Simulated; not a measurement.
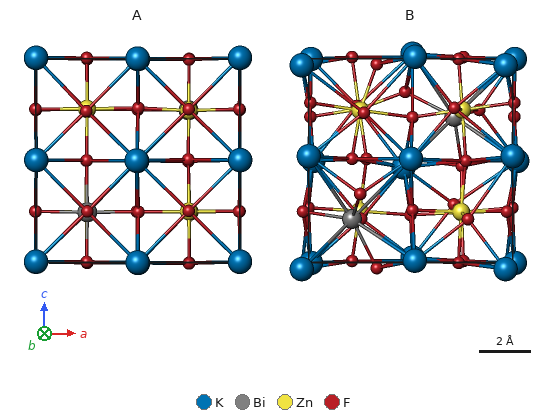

Two geometries of a defect cell of composition K₈Bi₂Zn₆F₂₄, drawn at one scale. One is the start of a relaxation, the other its converged end. The picture is a ball-and-stick view of the cell of the calculation, seen along the b axis.

Method: DFT, PBEsol, PAW, plane waves. (plane-wave cutoff 420 eV; k-point mesh 1 × 1 × 1; mesh shifted by (0.25, 0.25, 0.25); collinear spin; atoms relaxed in a fixed cell; force threshold 0.03 eV/Å; at most 80 steps)

Question: Which one is relaxed?

Answer: Structure B is the relaxed one. Over 15 geometry steps the energy falls by 6.082 eV per cell of the calculation. Largest force component: 5 eV/Å at the start, 0.028 eV/Å at the end. The largest moves, 0.74 Å, are those of F atoms. Largest moves by element: F 0.74 Å, Bi 0.52 Å, K 0.50 Å, Zn 0.06 Å. The lattice vectors keep their values. Some distances before and after: F–K 2.844 → 3.785 Å, F–K 2.868 → 3.778 Å, F–K 2.891 → 3.782 Å, F–K 2.854 → 3.475 Å. Bond angles that change, for instance: Bi–F–Zn 179.6° → 132.1°, Bi–F–Zn 179.3° → 132.4°, Bi–F–Zn 177.8° → 131.7°. The program noted that the starting moments weren't kept. The run may lie on a higher electronic state than the lowest, so the end point isn't shown to be the ground-state structure.

Limits of the set-up: the periodic images lie only 8.1 Å apart, so the values are limited by the cell's size.

Cost: the PBEsol relaxation behind this (40 atoms in its input) took 2.3 min of wall time on 7 threads of Arm Neoverse V2. Launch command: `dft run in.yaml --threads 7 --pin off --max-ram 13300MiB --runs-dir r --events-out ev --progress --plain`. The host was shared, and the program was a development build.
